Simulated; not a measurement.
C₂H₅FN₂O: several calculations on one system

Part 1: Relaxation

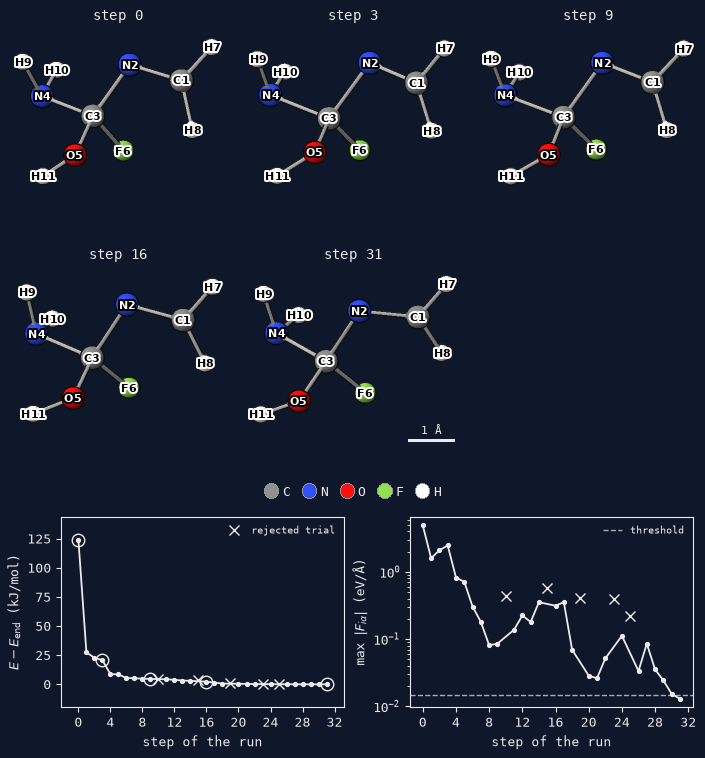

Frames of a relaxation of C₂H₅FN₂O, marked on the history of the run. A ball-and-stick model, seen from a free direction.

The run was meant to prepare an end point of a later path (torsion) calculation, from a guessed geometry; whether the relaxed structure still is that end point isn't judged here.

Method: RKS B3LYP/STO-3G. (no spin polarisation; force threshold 0.015 eV/Å; at most 40 steps)

Question: Describe the path.

Answer: H8 moves most after the best rigid fit: 0.90 Å. Largest moves by element: H 0.90 Å, N 0.60 Å, O 0.30 Å, F 0.23 Å, C 0.17 Å. Near-neighbour distances that change, for instance: N2–C3 1.439 → 1.570 Å, C3–N4 1.424 → 1.528 Å, C3–O5 1.373 → 1.451 Å, N4–H10 0.997 → 1.062 Å. Bond angles that change, for instance: N2–C3–O5 118.8° → 105.2°, N4–C3–F6 101.9° → 108.2°, O5–C3–F6 105.9° → 111.4°. Among other motions, groups turn about N2–C3 by about 45°. After 26 accepted moves (31 points after the start) the energy has fallen by 124.1 kJ/mol. The largest force component goes from 4.9 to 0.013 eV/Å. The line search rejected the trial steps at points 10, 15, 19, 23, 25 of the run, counted from 0. From step 0 to 3: H7 moves most (0.24 Å), energy −103.4 kJ/mol. From step 3 to 9: H7 moves most (0.12 Å), energy −16.0 kJ/mol. From step 9 to 16: H8 moves most (0.45 Å), energy −2.41 kJ/mol. From step 16 to 31: H8 moves most (0.43 Å), energy −2.25 kJ/mol.

```csv
step,"E − E(0), kJ/mol","largest force component, eV/Å",note
0,0.00,4.9174,
1,-96.62,1.6001,
2,-101.21,2.0964,
3,-103.43,2.4758,
4,-115.24,0.8252,
5,-115.58,0.7136,
6,-118.57,0.3050,
7,-118.87,0.1802,
8,-119.20,0.0810,
9,-119.41,0.0858,
10,-119.18,0.4427,rejected
11,-119.70,0.1381,
12,-120.16,0.2252,
13,-120.77,0.1800,
14,-121.05,0.3550,
16,-121.81,0.3138,
17,-122.57,0.3552,
18,-123.41,0.0694,
19,-122.67,0.4146,rejected
20,-123.54,0.0286,
21,-123.68,0.0262,
22,-123.82,0.0517,
23,-123.62,0.3974,rejected
24,-123.89,0.1121,
25,-123.69,0.2185,rejected
27,-124.02,0.0856,
28,-124.05,0.0354,
29,-124.06,0.0243,
30,-124.06,0.0153,
31,-124.06,0.0130,
```

Limits of the set-up: STO-3G is a minimal basis, so the numbers are rough.

Part 2: Relaxation

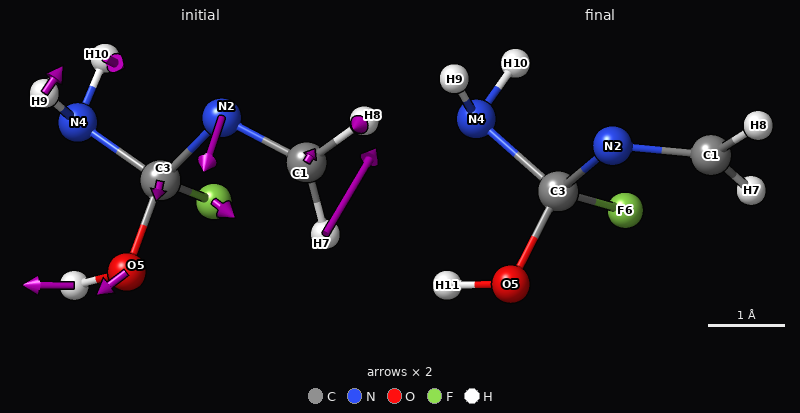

The structure of C2H5FN2O before (left) and after (right) a relaxation, at one scale. The purple arrows give the displacements, magnified 2 times.

The picture is a ball-and-stick view, seen at a tilt.

The run was meant to prepare an end point of a later path (torsion) calculation, from a guessed geometry; whether the relaxed structure still is that end point isn't judged here.

Level of theory: RKS B3LYP/STO-3G. (no spin polarisation; force threshold 0.015 eV/Å; at most 40 steps)

**Summarise the run.**

After 24 accepted moves (28 points after the start) the energy has fallen by 1.299 eV. Largest force component: 4.8 eV/Å at the start, 0.013 eV/Å at the end. The line search rejected the trial steps at points 2, 11, 14, 22 of the run, counted from 0. H7 moves most after the best rigid fit: 0.83 Å. By element the largest moves are H 0.83 Å, N 0.56 Å, O 0.26 Å, F 0.21 Å, C 0.15 Å. Among the contacts that change: N2–C3 1.439 → 1.571 Å, C3–N4 1.424 → 1.528 Å, C3–O5 1.373 → 1.452 Å, N4–H10 0.997 → 1.062 Å. Bond angles that change, for instance: N2–C3–O5 118.8° → 105.2°, N4–C3–F6 101.9° → 108.3°, O5–C3–F6 105.9° → 111.3°. Among other motions, groups turn about N2–C3 by about 45°. The run took 83 s on 1 thread of AMD EPYC 7R43 64-Core Processor (Zen 3), on a shared host, peak memory 0.16 GiB.

Limits of the set-up: STO-3G is a minimal basis, so the numbers are rough.

Part 3: Path

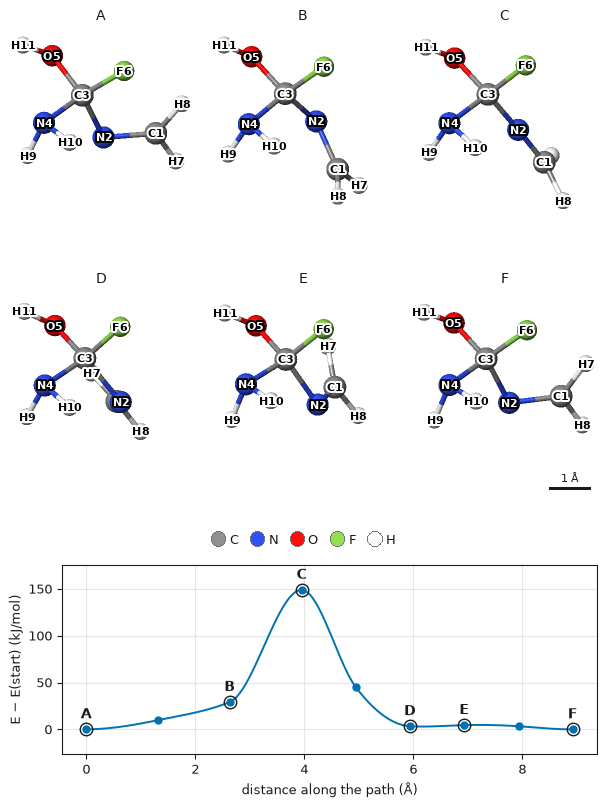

A search for the minimum-energy path of C2H5FN2O by the nudged elastic band. Images are numbered from 0 (start) to 8 (end). Frames A to F are images 0, 2, 3, 5, 6, 8. Style: ball-and-stick. Shown at a tilt.

Level of theory: RKS B3LYP/STO-3G. Set-up: 7 movable images; climbing image; force threshold 0.05 eV/Å; iteration limit 57; starting path by image-dependent pair potential.

Q: Describe the mechanism and the energy profile.

A: The path has more than one stage, and so few images may leave a stage unresolved. No bond forms or breaks between the ends. Among the angles between lasting bonds that change up to the highest image: C1–N2–C3 111.7° → 177.9°, N2–C3–F6 112.7° → 107.2°. The two ends have the same energy, and the highest point, image 3, lies 149.0 kJ/mol above the start. The band converged in 21 iterations. The largest component of the band force went from 2.8 to 0.039 eV/Å. The climbing image converged on the top of the path. Its vibrational analysis gives 2 imaginary modes over 30i cm⁻¹, so it isn't confirmed as a transition state.

Limits of the set-up: STO-3G is a minimal basis, so the numbers are rough.

The run took 8.4 min on 1 thread of AMD EPYC 7R43 64-Core Processor (Zen 3) (shared host), peak memory 0.12 GiB.
